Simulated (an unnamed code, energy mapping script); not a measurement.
# Spin model of MnH2O2 monolayer from collinear orders, part 2 of 3

Aim: the exchange couplings of MnH2O2 monolayer from the energies of a few collinear orders, and the ordering temperature that they give.

PBE with U on Mn d by linear response, ortho-atomic projectors; plane waves, U on orthogonalised atomic orbitals unless named otherwise, collinear spin, no spin–orbit coupling.

So far. Step 4 (Parallel start in cell A (10 atoms)): The run ends ferromagnetic.

## (5) Run 2 (compensated +−; cell A, 10 atoms)

Level of this step: PBE with U = 6.27 eV on Mn d, ortho-atomic projectors (unnamed code).

This order reverses 4 of the 6 neighbours at 3.25 Å, 4 of the 6 neighbours at 5.63 Å and 0 of the 6 neighbours at 6.50 Å, counted for an average magnetic atom.

Contents of input.yaml:

```yaml
crystal:
  lattice:
    - [3.250000253, 0.0, 0.0]
    - [-3.250000252, 5.629165562, 0.0]
    - [0.0, 0.0, 18.99616]
  atoms:
    - { symbol: Mn, position: [0.0, 0.0, 0.5], spin: 4.5 }
    - { symbol: Mn, position: [0.0, 0.5, 0.5], spin: -4.5 }
    - { symbol: O, position: [0.666666667, 0.166666666, 0.553299] }
    - { symbol: O, position: [0.666666667, 0.666666667, 0.553299] }
    - { symbol: O, position: [0.333333333, 0.333333334, 0.446701] }
    - { symbol: O, position: [0.333333333, 0.833333333, 0.446701] }
    - { symbol: H, position: [0.333333333, 0.333333334, 0.394817] }
    - { symbol: H, position: [0.333333333, 0.833333333, 0.394817] }
    - { symbol: H, position: [0.666666667, 0.166666666, 0.605183] }
    - { symbol: H, position: [0.666666667, 0.666666667, 0.605183] }
magnetization:
  spin_polarized: true
kpoints:
  mp_grid: { grid: [10, 5, 1] }
hamiltonian:
  xc: pbe
  hubbard:
    sites:
      - { species: Mn, l: d, u_eff: 6.27 }
      - { site: 0, l: d, u_eff: 6.27, starting_ns: [{ spin: up, occupation_matrix: mn1_major }, { spin: down, occupation_matrix: mn1_minor }] }
      - { site: 1, l: d, u_eff: 6.27, starting_ns: [{ spin: up, occupation_matrix: mn1_minor }, { spin: down, occupation_matrix: mn1_major }] }
    projectors: ortho-atomic
    occupation_matrices:
      mn1_major:
        matrix:
          - [0.997, 0.0, 0.0, 0.0, 0.0]
          - [0.0, 0.997, 0.0, 0.0, 0.003]
          - [0.0, 0.0, 0.997, 0.003, 0.0]
          - [0.0, 0.0, 0.003, 0.995, 0.0]
          - [0.0, 0.003, 0.0, 0.0, 0.995]
      mn1_minor:
        matrix:
          - [0.012, 0.0, 0.0, 0.0, 0.0]
          - [0.0, 0.062, 0.0, 0.0, -0.034]
          - [0.0, 0.0, 0.062, -0.034, 0.0]
          - [0.0, 0.0, -0.034, 0.05, 0.0]
          - [0.0, -0.034, 0.0, 0.0, 0.05]
scf:
  occupations: { method: fermi_dirac, width: 0.05 }
output:
  eigenvalues: true
```

Started as:

```console
> dft run input.yaml --threads 4 --pin off --max-ram 8192MiB --backend cpu --events-out ev --progress --plain --runs-dir out
```

Numbers of over 12 decimals in the logs are rounded to 6 here.

Output:

```text
[...]
Crystal: 10 atoms, lattice volume = 347.531 Å³
Basis set: ecut = 420 eV, 6843 PW (Γ)
Bands: 44, of which v1, the nominal top of the filled ones, is band 29 counted from 1 (28 counted from 0)
Symmetry: 4 space group operations
[...]
k-points: 18 of 50
[...]
Starting moments: Σ|m| = 9 μB on 2 of 10 sites
[...]
SCF iter   1: F=—  HF=-10136.348707 eV  |F-HF|=—  |Δ(HF+E_count)|=         —  Δρ=4.34e-2 (↑4.34e-2 ↓4.34e-2)  dr2=2.50e1  dr2_m=8.69e-1  M=0.000 μB ∫|m|=9.784 μB  β_m=1.00  ethr=3.10e-3  ⟨swp⟩=7.6  Hψ=7580  notcnv=0  defer=15
[...]
SCF iter  11: F=-10129.631835 eV  HF=-10129.631835 eV  |F-HF|=8.10e-8  |Δ(HF+E_count)|=   4.38e-7  Δρ=4.64e-6 (↑4.64e-6 ↓4.64e-6)  dr2=2.81e-8  dr2_m=5.75e-8  M=-0.000 μB ∫|m|=9.768 μB  ethr=1.72e-10  ⟨swp⟩=15.8  Hψ=10046  notcnv=0
SCF 1 converged in 11 iterations: F = -10129.631835 eV  dr2 = 2.81e-8
[...]
SCF converged after 11 iterations
Magnetization: -0.0000 μB (29.0000 up, 29.0000 down)
Absolute magnetization: 9.7695 μB (∫|ρ↑−ρ↓|, with the PAW one-centre terms)
[...]
Per-site moments (μB) at R_I (Å): [(4.228456, 0.879500), (-4.228456, 0.879500), (0.00734794, 0.406559), (-0.00734647, 0.406559), (-0.00734647, 0.406559), (0.00734794, 0.406559), (-0.00129111, 0.406559), (0.00129094, 0.406559), (0.00129094, 0.406559), (-0.00129111, 0.406559)]
Free energy (F): -10129.631835 eV
[...]
Internal energy: -10129.631835 eV  (E = F + TS)
E sigma→0 (E₀):  -10129.631835 eV
Entropy (-TS):   -0.000000 eV (-0.000 meV/atom)
Fermi energy:    0.257117 eV
[...]
--- Specified on-site occupations, and those of the state reported ---
  electrons in the specified blocks: 10.4340 specified, 10.4373 found
[...]
--- Band table (eV; the first three rows and the last of 36) ---
  k-point 0 ↑: bands = [... 25 lower, -2.5660, -2.5643, -1.0423, -0.5307, 0.9442, 1.4368, 2.4770, 3.3470, ... 11 higher]
  k-point 1 ↑: bands = [... 25 lower, -2.7919, -2.5756, -1.2023, -0.5180, 1.2041, 1.6117, 2.6794, 3.5272, ... 11 higher]
  k-point 2 ↑: bands = [... 25 lower, -2.8905, -2.6018, -1.4857, -0.4975, 1.8549, 2.1084, 2.7677, 2.9321, ... 11 higher]
  k-point 17 ↓: bands = [... 25 lower, -3.4364, -3.1856, -1.4904, -1.1560, 4.3509, 4.3520, 4.5348, 4.5582, ... 11 higher]
Occupation matrices written to <dir>
```

Elapsed: 12 s, on 4 threads of Arm Neoverse V1, shared host; peak memory 1.1 GiB; 45 s of CPU time.

Spin moment in the sphere by atom:

| atom | spin moment in the sphere (μB) |
| --- | --- |
| Mn1 | 4.23 |
| Mn2 | -4.23 |
| O3 | 0.01 |
| O4 | -0.01 |
| O5 | -0.01 |
| O6 | 0.01 |
| H7 | 0.00 |
| H8 | 0.00 |
| H9 | 0.00 |
| H10 | 0.00 |

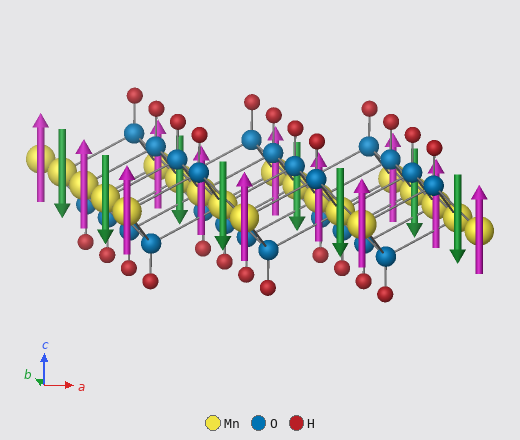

Spin moment in the sphere as arrows, the longest 4.23 μB. Up and down stand for the sign. Arrows give size and sign along the axis of quantisation, drawn up and down the page. The two directions have two colours. 3×2×1 cells are drawn. Some periodic images of atoms are drawn too.

The run ends antiferromagnetic, 4.22 meV a magnetic atom below the parallel order of its cell.

## (6) Order 3: parallel, cell B of 15 atoms

A new cell needs its own zero of energy.

Contents of input.yaml:

```yaml
crystal:
  lattice:
    - [3.250000253, 0.0, 0.0]
    - [-4.875000378, 8.443748343, 0.0]
    - [0.0, 0.0, 18.99616]
  atoms:
    - { symbol: Mn, position: [0.0, 0.0, 0.5], spin: 4.5 }
    - { symbol: Mn, position: [0.0, 0.333333333, 0.5], spin: 4.5 }
    - { symbol: Mn, position: [0.0, 0.666666667, 0.5], spin: 4.5 }
    - { symbol: O, position: [0.666666667, 0.111111111, 0.553299] }
    - { symbol: O, position: [0.666666667, 0.444444444, 0.553299] }
    - { symbol: O, position: [0.666666667, 0.777777778, 0.553299] }
    - { symbol: O, position: [0.333333333, 0.222222222, 0.446701] }
    - { symbol: O, position: [0.333333333, 0.555555556, 0.446701] }
    - { symbol: O, position: [0.333333333, 0.888888889, 0.446701] }
    - { symbol: H, position: [0.333333333, 0.222222222, 0.394817] }
    - { symbol: H, position: [0.333333333, 0.555555556, 0.394817] }
    - { symbol: H, position: [0.333333333, 0.888888889, 0.394817] }
    - { symbol: H, position: [0.666666667, 0.111111111, 0.605183] }
    - { symbol: H, position: [0.666666667, 0.444444444, 0.605183] }
    - { symbol: H, position: [0.666666667, 0.777777778, 0.605183] }
magnetization:
  spin_polarized: true
kpoints:
  mp_grid: { grid: [9, 3, 1] }
hamiltonian:
  xc: pbe
  hubbard:
    sites:
      - { species: Mn, l: d, u_eff: 6.27 }
      - { site: 0, l: d, u_eff: 6.27, starting_ns: [{ spin: up, occupation_matrix: mn1_major }, { spin: down, occupation_matrix: mn1_minor }] }
      - { site: 1, l: d, u_eff: 6.27, starting_ns: [{ spin: up, occupation_matrix: mn1_major }, { spin: down, occupation_matrix: mn1_minor }] }
      - { site: 2, l: d, u_eff: 6.27, starting_ns: [{ spin: up, occupation_matrix: mn1_major }, { spin: down, occupation_matrix: mn1_minor }] }
    projectors: ortho-atomic
    occupation_matrices:
      mn1_major:
        matrix:
          - [0.997, 0.0, 0.0, 0.0, 0.0]
          - [0.0, 0.997, 0.0, 0.0, 0.003]
          - [0.0, 0.0, 0.997, 0.003, 0.0]
          - [0.0, 0.0, 0.003, 0.995, 0.0]
          - [0.0, 0.003, 0.0, 0.0, 0.995]
      mn1_minor:
        matrix:
          - [0.012, 0.0, 0.0, 0.0, 0.0]
          - [0.0, 0.062, 0.0, 0.0, -0.034]
          - [0.0, 0.0, 0.062, -0.034, 0.0]
          - [0.0, 0.0, -0.034, 0.05, 0.0]
          - [0.0, -0.034, 0.0, 0.0, 0.05]
scf:
  occupations: { method: fermi_dirac, width: 0.05 }
output:
  eigenvalues: true
```

Output:

```text
[...]
Crystal: 15 atoms, lattice volume = 521.296 Å³
Basis set: ecut = 420 eV, 10267 PW (Γ)
Bands: 66, of which v1, the nominal top of the filled ones, is band 44 counted from 1 (43 counted from 0)
Symmetry: 12 space group operations
[...]
k-points: 10 of 27
[...]
Starting moments: Σ|m| = 13.5 μB on 3 of 15 sites
[...]
k-point 1 ↑: bands = [... 40 lower, -3.5317, -3.1046, -2.8298, -2.6593, -2.6002, -2.1663, -1.4325, -0.6993, ... 18 higher]
  k-point 2 ↑: bands = [... 40 lower, -3.3888, -3.1930, -2.8298, -2.7945, -2.6002, -1.9201, -1.5851, -0.7704, ... 18 higher]
  k-point 9 ↓: bands = [... 40 lower, 5.0299, 5.0299, 5.3116, 5.3116, 5.3192, 5.5548, 5.6597, 5.9311, ... 18 higher]
Occupation matrices written to <dir>
[key lines of the parts left out:]
SCF converged after 12 iterations
Magnetization: 15.0000 μB (51.0000 up, 36.0000 down)
Free energy (F): -15194.434790 eV
Fermi energy:    0.287899 eV
```

The job ended after 21 s (4 threads; peak memory 1.5 GiB; 75 s of CPU time).

The run ends ferromagnetic. For each magnetic atom its energy differs from the parallel run of the first cell by 0.10 meV, an error that one common reference would have brought in.

## (7) Order 4: uncompensated ++−, cell B of 15 atoms

This order reverses 2.67 of the 6 neighbours at 3.25 Å, 4 of the 6 neighbours at 5.63 Å and 2.67 of the 6 neighbours at 6.50 Å, counted for an average magnetic atom.

Changes to input.yaml since step 6:

```diff
@@ -8,3 +8,3 @@
     - { symbol: Mn, position: [0.0, 0.333333333, 0.5], spin: 4.5 }
-    - { symbol: Mn, position: [0.0, 0.666666667, 0.5], spin: 4.5 }
+    - { symbol: Mn, position: [0.0, 0.666666667, 0.5], spin: -4.5 }
     - { symbol: O, position: [0.666666667, 0.111111111, 0.553299] }
@@ -32,3 +32,3 @@
       - { site: 1, l: d, u_eff: 6.27, starting_ns: [{ spin: up, occupation_matrix: mn1_major }, { spin: down, occupation_matrix: mn1_minor }] }
-      - { site: 2, l: d, u_eff: 6.27, starting_ns: [{ spin: up, occupation_matrix: mn1_major }, { spin: down, occupation_matrix: mn1_minor }] }
+      - { site: 2, l: d, u_eff: 6.27, starting_ns: [{ spin: up, occupation_matrix: mn1_minor }, { spin: down, occupation_matrix: mn1_major }] }
     projectors: ortho-atomic
```

Output:

```text
[...]
Crystal: 15 atoms, lattice volume = 521.296 Å³
Basis set: ecut = 420 eV, 10267 PW (Γ)
Bands: 66, of which v1, the nominal top of the filled ones, is band 44 counted from 1 (43 counted from 0)
Symmetry: 4 space group operations
[...]
k-points: 10 of 27
[...]
Starting moments: Σ|m| = 13.5 μB on 3 of 15 sites
[...]
k-point 1 ↑: bands = [... 40 lower, -2.7680, -2.5416, -1.7755, -0.9437, -0.5285, -0.4480, 1.2260, 1.6378, ... 18 higher]
  k-point 2 ↑: bands = [... 40 lower, -2.7843, -2.5782, -1.7229, -0.8730, -0.7470, -0.6783, 1.2253, 1.6427, ... 18 higher]
  k-point 9 ↓: bands = [... 40 lower, -0.9721, 3.7873, 3.8108, 4.9868, 4.9878, 5.0837, 5.1490, 5.3042, ... 18 higher]
Occupation matrices written to <dir>
[key lines of the parts left out:]
SCF converged after 11 iterations
Magnetization: 5.0000 μB (46.0000 up, 41.0000 down)
Free energy (F): -15194.445559 eV
Fermi energy:    0.260203 eV
```

The job ended after 19 s (4 threads; peak memory 1.5 GiB).

The run ends ferrimagnetic, 3.59 meV a magnetic atom below the parallel order of its cell.

## (8) Run 5 (parallel; cell C, 15 atoms)

A new cell needs its own zero of energy.

This run holds the same structure in another cell (a 3.250 → 5.629 Å, γ 120.0 → 30.0°).

Contents of input.yaml:

```yaml
crystal:
  lattice:
    - [1.0e-09, 5.629165562, 0.0]
    - [-4.875000378, 8.443748343, 0.0]
    - [0.0, 0.0, 18.99616]
  atoms:
    - { symbol: Mn, position: [0.0, 0.0, 0.5], spin: 4.5 }
    - { symbol: Mn, position: [0.0, 0.333333333, 0.5], spin: 4.5 }
    - { symbol: Mn, position: [0.0, 0.666666667, 0.5], spin: 4.5 }
    - { symbol: O, position: [0.666666667, 0.666666666, 0.553299] }
    - { symbol: O, position: [0.666666667, 0.0, 0.553299] }
    - { symbol: O, position: [0.666666667, 0.333333333, 0.553299] }
    - { symbol: O, position: [0.333333333, 0.0, 0.446701] }
    - { symbol: O, position: [0.333333333, 0.333333334, 0.446701] }
    - { symbol: O, position: [0.333333333, 0.666666667, 0.446701] }
    - { symbol: H, position: [0.333333333, 0.0, 0.394817] }
    - { symbol: H, position: [0.333333333, 0.333333334, 0.394817] }
    - { symbol: H, position: [0.333333333, 0.666666667, 0.394817] }
    - { symbol: H, position: [0.666666667, 0.666666666, 0.605183] }
    - { symbol: H, position: [0.666666667, 0.0, 0.605183] }
    - { symbol: H, position: [0.666666667, 0.333333333, 0.605183] }
magnetization:
  spin_polarized: true
kpoints:
  mp_grid: { grid: [9, 9, 1] }
hamiltonian:
  xc: pbe
  hubbard:
    sites:
      - { species: Mn, l: d, u_eff: 6.27 }
      - { site: 0, l: d, u_eff: 6.27, starting_ns: [{ spin: up, occupation_matrix: mn1_major }, { spin: down, occupation_matrix: mn1_minor }] }
      - { site: 1, l: d, u_eff: 6.27, starting_ns: [{ spin: up, occupation_matrix: mn1_major }, { spin: down, occupation_matrix: mn1_minor }] }
      - { site: 2, l: d, u_eff: 6.27, starting_ns: [{ spin: up, occupation_matrix: mn1_major }, { spin: down, occupation_matrix: mn1_minor }] }
    projectors: ortho-atomic
    occupation_matrices:
      mn1_major:
        matrix:
          - [0.997, 0.0, 0.0, 0.0, 0.0]
          - [0.0, 0.997, 0.0, 0.0, 0.003]
          - [0.0, 0.0, 0.997, 0.003, 0.0]
          - [0.0, 0.0, 0.003, 0.995, 0.0]
          - [0.0, 0.003, 0.0, 0.0, 0.995]
      mn1_minor:
        matrix:
          - [0.012, 0.0, 0.0, 0.0, 0.0]
          - [0.0, 0.062, 0.0, 0.0, -0.034]
          - [0.0, 0.0, 0.062, -0.034, 0.0]
          - [0.0, 0.0, -0.034, 0.05, 0.0]
          - [0.0, -0.034, 0.0, 0.0, 0.05]
scf:
  occupations: { method: fermi_dirac, width: 0.05 }
output:
  eigenvalues: true
```

Output:

```text
[...]
Crystal: 15 atoms, lattice volume = 521.296 Å³
Basis set: ecut = 420 eV, 10251 PW (Γ)
Bands: 66, of which v1, the nominal top of the filled ones, is band 44 counted from 1 (43 counted from 0)
Symmetry: 36 space group operations
[...]
k-points: 12 of 81
[...]
Starting moments: Σ|m| = 13.5 μB on 3 of 15 sites
[...]
k-point 1 ↑: bands = [... 40 lower, -3.7143, -3.6175, -3.5497, -2.7100, -2.6174, -1.6259, -1.5488, -1.3839, ... 18 higher]
  k-point 2 ↑: bands = [... 40 lower, -3.8705, -3.4890, -3.3252, -2.8874, -2.5886, -1.8025, -1.5365, -1.2834, ... 18 higher]
  k-point 11 ↓: bands = [... 40 lower, 3.2372, 3.2372, 4.6319, 4.6319, 4.6319, 5.1591, 5.1591, 5.1591, ... 18 higher]
Occupation matrices written to <dir>
[key lines of the parts left out:]
SCF converged after 13 iterations
Magnetization: 15.0000 μB (51.0000 up, 36.0000 down)
Free energy (F): -15194.435138 eV
Fermi energy:    0.297844 eV
```

It took 26 s on 4 threads; peak memory 1.7 GiB.

The run ends ferromagnetic. For each magnetic atom its energy differs from the parallel run of the first cell by -0.02 meV, an error that one common reference would have brought in.

## (9) Order 6: uncompensated ++−, cell C of 15 atoms

This order reverses 4 of the 6 neighbours at 3.25 Å, 0 of the 6 neighbours at 5.63 Å and 4 of the 6 neighbours at 6.50 Å, counted for an average magnetic atom.

Changes to input.yaml since step 8:

```diff
@@ -8,3 +8,3 @@
     - { symbol: Mn, position: [0.0, 0.333333333, 0.5], spin: 4.5 }
-    - { symbol: Mn, position: [0.0, 0.666666667, 0.5], spin: 4.5 }
+    - { symbol: Mn, position: [0.0, 0.666666667, 0.5], spin: -4.5 }
     - { symbol: O, position: [0.666666667, 0.666666666, 0.553299] }
@@ -32,3 +32,3 @@
       - { site: 1, l: d, u_eff: 6.27, starting_ns: [{ spin: up, occupation_matrix: mn1_major }, { spin: down, occupation_matrix: mn1_minor }] }
-      - { site: 2, l: d, u_eff: 6.27, starting_ns: [{ spin: up, occupation_matrix: mn1_major }, { spin: down, occupation_matrix: mn1_minor }] }
+      - { site: 2, l: d, u_eff: 6.27, starting_ns: [{ spin: up, occupation_matrix: mn1_minor }, { spin: down, occupation_matrix: mn1_major }] }
     projectors: ortho-atomic
```

Output:

```text
[...]
Crystal: 15 atoms, lattice volume = 521.296 Å³
Basis set: ecut = 420 eV, 10251 PW (Γ)
Bands: 66, of which v1, the nominal top of the filled ones, is band 44 counted from 1 (43 counted from 0)
Symmetry: 12 space group operations
[...]
k-points: 12 of 81
[...]
Starting moments: Σ|m| = 13.5 μB on 3 of 15 sites
[...]
k-point 1 ↑: bands = [... 40 lower, -2.6793, -2.5841, -1.4787, -1.3997, -0.8199, -0.7577, 1.0185, 1.4911, ... 18 higher]
  k-point 2 ↑: bands = [... 40 lower, -2.8749, -2.5821, -1.5208, -1.2826, -0.9362, -0.7837, 1.3260, 1.7135, ... 18 higher]
  k-point 11 ↓: bands = [... 40 lower, -1.0854, 3.1371, 3.1395, 3.1395, 3.1929, 3.2915, 3.2915, 4.6095, ... 18 higher]
Occupation matrices written to <dir>
[key lines of the parts left out:]
SCF converged after 11 iterations
Magnetization: 5.0000 μB (46.0000 up, 41.0000 down)
Free energy (F): -15194.450711 eV
Fermi energy:    0.234435 eV
```

It took 24 s on 4 threads; peak memory 1.7 GiB.

The run ends ferrimagnetic, 5.19 meV a magnetic atom below the parallel order of its cell.

## (10) Parallel start in cell D (20 atoms)

The parallel order again, as the reference for this cell.

Contents of input.yaml:

```yaml
crystal:
  lattice:
    - [3.250000253, 0.0, 0.0]
    - [-6.500000504, 11.258331124, 0.0]
    - [0.0, 0.0, 18.99616]
  atoms:
    - { symbol: Mn, position: [0.0, 0.0, 0.5], spin: 4.5 }
    - { symbol: Mn, position: [0.0, 0.25, 0.5], spin: 4.5 }
    - { symbol: Mn, position: [0.0, 0.5, 0.5], spin: 4.5 }
    - { symbol: Mn, position: [0.0, 0.75, 0.5], spin: 4.5 }
    - { symbol: O, position: [0.666666667, 0.083333333, 0.553299] }
    - { symbol: O, position: [0.666666667, 0.333333333, 0.553299] }
    - { symbol: O, position: [0.666666667, 0.583333333, 0.553299] }
    - { symbol: O, position: [0.666666667, 0.833333333, 0.553299] }
    - { symbol: O, position: [0.333333333, 0.166666667, 0.446701] }
    - { symbol: O, position: [0.333333333, 0.416666667, 0.446701] }
    - { symbol: O, position: [0.333333333, 0.666666667, 0.446701] }
    - { symbol: O, position: [0.333333333, 0.916666667, 0.446701] }
    - { symbol: H, position: [0.333333333, 0.166666667, 0.394817] }
    - { symbol: H, position: [0.333333333, 0.416666667, 0.394817] }
    - { symbol: H, position: [0.333333333, 0.666666667, 0.394817] }
    - { symbol: H, position: [0.333333333, 0.916666667, 0.394817] }
    - { symbol: H, position: [0.666666667, 0.083333333, 0.605183] }
    - { symbol: H, position: [0.666666667, 0.333333333, 0.605183] }
    - { symbol: H, position: [0.666666667, 0.583333333, 0.605183] }
    - { symbol: H, position: [0.666666667, 0.833333333, 0.605183] }
magnetization:
  spin_polarized: true
kpoints:
  mp_grid: { grid: [10, 5, 1] }
hamiltonian:
  xc: pbe
  hubbard:
    sites:
      - { species: Mn, l: d, u_eff: 6.27 }
      - { site: 0, l: d, u_eff: 6.27, starting_ns: [{ spin: up, occupation_matrix: mn1_major }, { spin: down, occupation_matrix: mn1_minor }] }
      - { site: 1, l: d, u_eff: 6.27, starting_ns: [{ spin: up, occupation_matrix: mn1_major }, { spin: down, occupation_matrix: mn1_minor }] }
      - { site: 2, l: d, u_eff: 6.27, starting_ns: [{ spin: up, occupation_matrix: mn1_major }, { spin: down, occupation_matrix: mn1_minor }] }
      - { site: 3, l: d, u_eff: 6.27, starting_ns: [{ spin: up, occupation_matrix: mn1_major }, { spin: down, occupation_matrix: mn1_minor }] }
    projectors: ortho-atomic
    occupation_matrices:
      mn1_major:
        matrix:
          - [0.997, 0.0, 0.0, 0.0, 0.0]
          - [0.0, 0.997, 0.0, 0.0, 0.003]
          - [0.0, 0.0, 0.997, 0.003, 0.0]
          - [0.0, 0.0, 0.003, 0.995, 0.0]
          - [0.0, 0.003, 0.0, 0.0, 0.995]
      mn1_minor:
        matrix:
          - [0.012, 0.0, 0.0, 0.0, 0.0]
          - [0.0, 0.062, 0.0, 0.0, -0.034]
          - [0.0, 0.0, 0.062, -0.034, 0.0]
          - [0.0, 0.0, -0.034, 0.05, 0.0]
          - [0.0, -0.034, 0.0, 0.0, 0.05]
scf:
  occupations: { method: fermi_dirac, width: 0.05 }
output:
  eigenvalues: true
```

Output:

```text
[...]
Crystal: 20 atoms, lattice volume = 695.061 Å³
Basis set: ecut = 420 eV, 13665 PW (Γ)
Bands: 87, of which v1, the nominal top of the filled ones, is band 58 counted from 1 (57 counted from 0)
Symmetry: 16 space group operations
[...]
k-points: 18 of 50
[...]
Starting moments: Σ|m| = 18 μB on 4 of 20 sites
[...]
k-point 1 ↑: bands = [... 54 lower, -3.2491, -3.0583, -2.8721, -2.6810, -2.6275, -2.6234, -2.1679, -1.8727, ... 25 higher]
  k-point 2 ↑: bands = [... 54 lower, -3.3226, -3.0810, -2.9366, -2.7994, -2.6040, -2.5966, -2.1384, -2.0502, ... 25 higher]
  k-point 17 ↓: bands = [... 54 lower, 4.7466, 4.7466, 5.2020, 5.2020, 5.3255, 5.3255, 5.9255, 5.9255, ... 25 higher]
Occupation matrices written to <dir>
[key lines of the parts left out:]
SCF converged after 14 iterations
Magnetization: 20.0000 μB (68.0000 up, 48.0000 down)
Free energy (F): -20259.246855 eV
Fermi energy:    0.295290 eV
```

The job ended after 83 s (4 threads; peak memory 2.8 GiB; 5.1 min of CPU time).

The run ends ferromagnetic. For each magnetic atom its energy differs from the parallel run of the first cell by -0.02 meV, an error that one common reference would have brought in.

(Part 2 of 3 ends here.)

[Logs and program files are shortened in this print: banners, set-up blocks, solver, clock and traceback lines can be left out without a mark of their own.]

[Logs are printed without paths, hosts, clocks, repeated set-up lines and the standing remarks that a program may print on its own settings, such as how far it seeks lower states.]

[Hosts, paths, dates, database ids (printed as entryN), source tags and the programs' standing remarks are cut or masked in the printed files.]

[Where a cell is said to come from a database of computed structures, the database is the Materials Project.]
